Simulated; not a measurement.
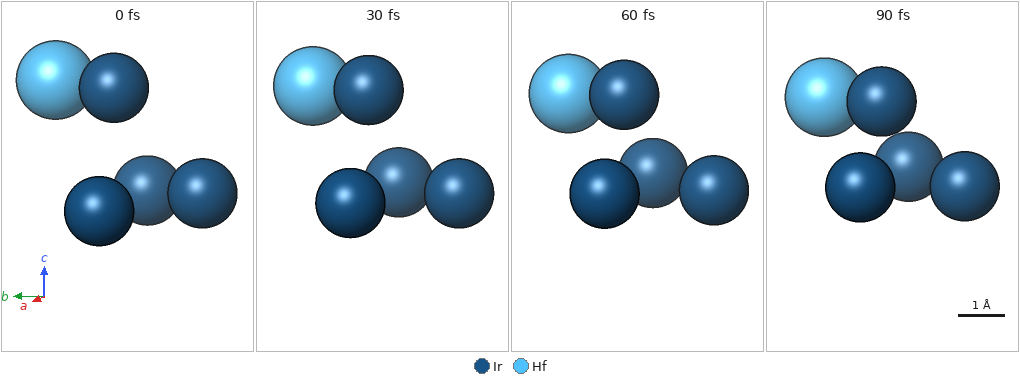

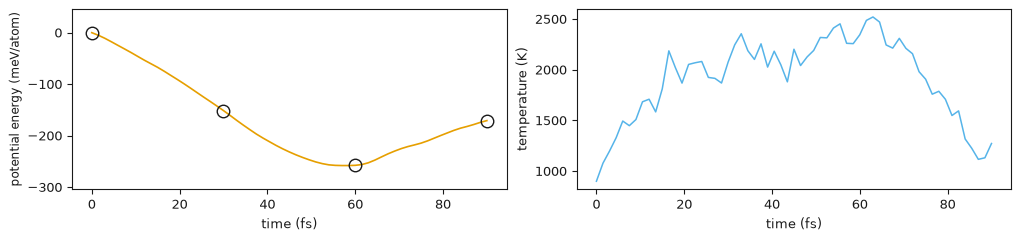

A Born-Oppenheimer molecular dynamics run of a slab of composition HfIr3 (4 atoms in the cell), 90 fs long. Frames and the history of the run. A spheres-only model of the simulation cell, with the vacuum cut short, seen slightly off an axis.

These are results of DFT, PAW plane waves, PBE, not measurements. Run with plane-wave cutoff 420 eV; k-point mesh 4 × 4 × 1; Fermi-Dirac smearing 0.05 eV; Langevin thermostat (NVT); set temperature 1200 K; time step 1.5 fs.

What happens in this trajectory?

In the second half of the run the atoms are, in the root-mean-square, this far from where they began (common drift taken out): Hf 0.33 Å, Ir 0.29 Å. The run lasts only 90 fs, too short to tell vibration from diffusion. The mean temperature in the second half is 1996 K (standard deviation 426 K). That is above the set 1200 K, because the structure releases potential energy faster than the thermostat removes it. The potential energy is still drifting at the end, so the run hasn't reached equilibrium. The potential energy in the second half lies on average 225 meV per atom below the first frame.

Limits of the set-up: the k-point mesh is coarse for a cell with partly filled bands.

Cost: 2.8 min on 2 threads of Arm Neoverse V2 (shared host), peak memory 0.52 GiB.
